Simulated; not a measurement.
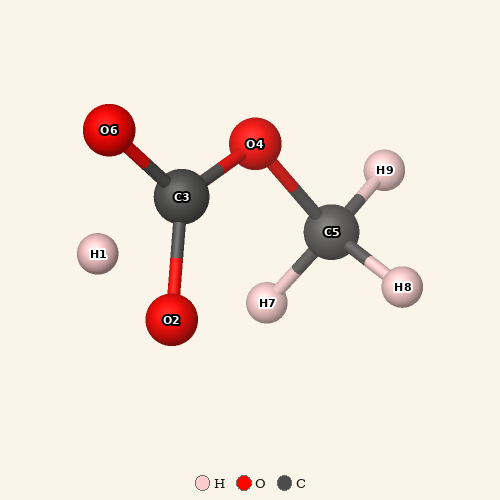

The system is the reacting system C₂H₄O₃ (one molecule; an intramolecular 1,3-shift); the picture shows the reference structure. Coordinates scanned: (1) distance H1–O6 (bond that forms); (2) distance H1–O2 (bond that breaks). Relaxed at each point: all other coordinates. Grid: 9 × 9 points. Points are written as (first, second). Energies: eV, counted from the lowest grid point. The reference is spin-restricted, so regions where a bond is pulled apart into radicals lie too high. Theory: RKS PBE0-D4/def2-SVP.

Its coordinates:

```xyz
9

H    -0.9287   -1.4677   -1.5231
O     0.1499   -1.2505   -0.8629
C    -0.7130   -0.3562   -0.5967
O    -0.5433    0.6394    0.2210
C     0.7194    0.7240    0.8728
O    -1.7836   -0.5553   -1.2393
H     1.5300    0.8006    0.1346
H     0.8878   -0.1615    1.5019
H     0.6815    1.6272    1.4915
```

Range: distance H1–O6 (bond that forms) from 0.873 to 2.073 Å; distance H1–O2 (bond that breaks) from 0.873 to 2.073 Å.

**What landscape does the calculation give?**

The lowest grid point is at (0.962 Å, 2.073 Å). It lies at the edge of the scanned range, so the true minimum may lie outside. The highest grid point, (0.873 Å, 0.873 Å), lies 9.63 eV above the lowest. On the interpolated surface the lowest path from the side where the first distance is long, (2.073 Å, 0.962 Å), to the side where the second distance is long, (0.962 Å, 2.073 Å), has its top at about (1.29 Å, 1.29 Å), about 1.4 eV above the start and 1.5 eV above the end.

```csv
"second ↓, first →",0.873,0.962,1.085,1.225,1.378,1.540,1.711,1.889,2.073
2.073,0.29,0.00,0.26,0.96,1.85,2.75,3.56,4.22,4.71
1.889,0.53,0.20,0.41,1.05,1.86,2.67,3.37,3.90,4.26
1.711,0.92,0.53,0.64,1.16,1.84,2.50,3.03,3.41,3.64
1.540,1.51,1.00,0.95,1.28,1.75,2.20,2.54,2.75,2.85
1.378,2.33,1.64,1.35,1.41,1.60,1.79,1.91,1.96,1.97
1.225,3.51,2.54,1.88,1.58,1.44,1.35,1.26,1.16,1.09
1.085,5.13,3.77,2.65,1.91,1.40,1.03,0.75,0.53,0.39
0.962,7.30,5.47,3.80,2.58,1.71,1.09,0.64,0.33,0.13
0.873,9.63,7.33,5.16,3.56,2.41,1.60,1.04,0.65,0.43
```

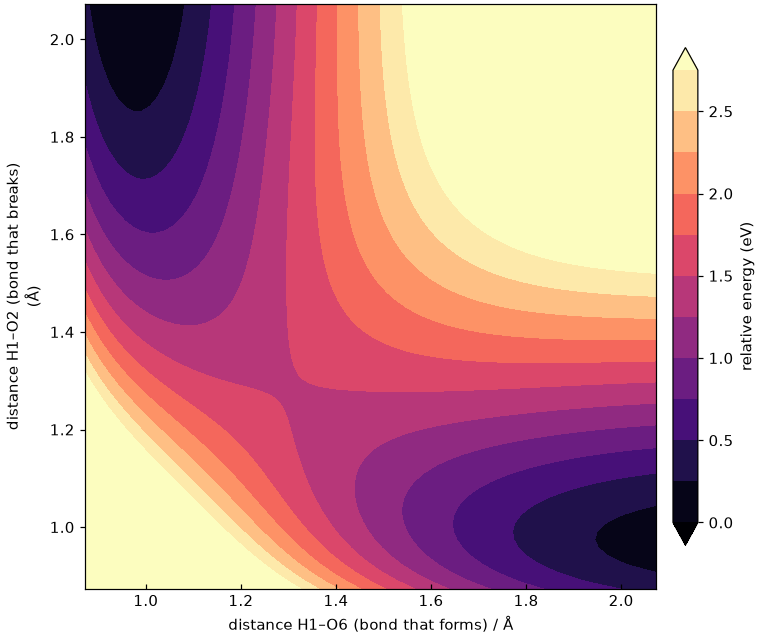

The picture shows filled contours, one colour for all values above the top of the scale. Between grid points the surface is interpolated.

Each point was launched as `dft run input.yaml --threads 1 --pin off --max-ram 2560MiB --backend cpu --events-out ev --progress --plain --runs-dir out`. Time for the 81 points that were run: 19 min on 1 thread of Arm Neoverse V2, on a shared host.
